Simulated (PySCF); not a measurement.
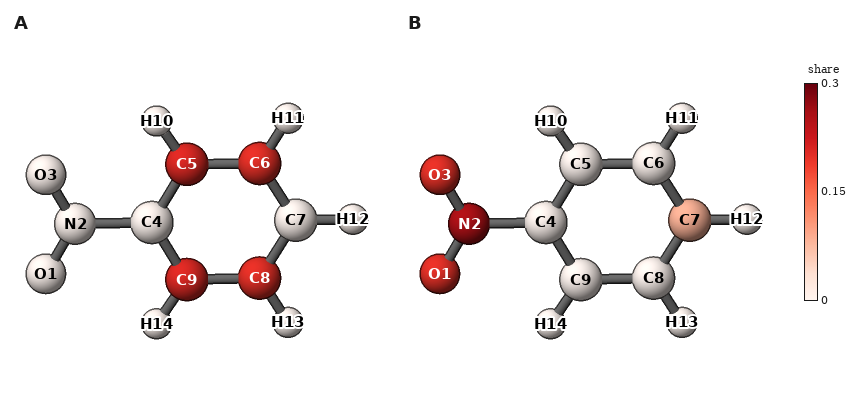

Each panel colours the atoms by their Löwdin share in one orbital (up to four of the largest shares; other atoms are shown as zero). Computed geometry: PBE0-D3(BJ)/def2-SVP optimisation. No frequency run is at hand to confirm it as a minimum. Method: ωB97X-D/def2-SVPD in cyclohexane (IEF-PCM) (PySCF 2.14.0).

The panels show the HOMO, LUMO, in some order. Which is which?

Answer. A: HOMO, −9.81 eV; C9 0.21, C5 0.21, C6 0.20, C8 0.20
B: LUMO, −0.92 eV; N2 0.25, O3 0.20, O1 0.20, C7 0.08

Cost: the TDDFT wB97X-D/def2-SVPD run behind this (14 atoms in its input) took 58 s of wall time on one thread of Intel Xeon Platinum 8488C, with a peak memory of 1.1 GiB. The host was shared with other jobs, which can slow a run.
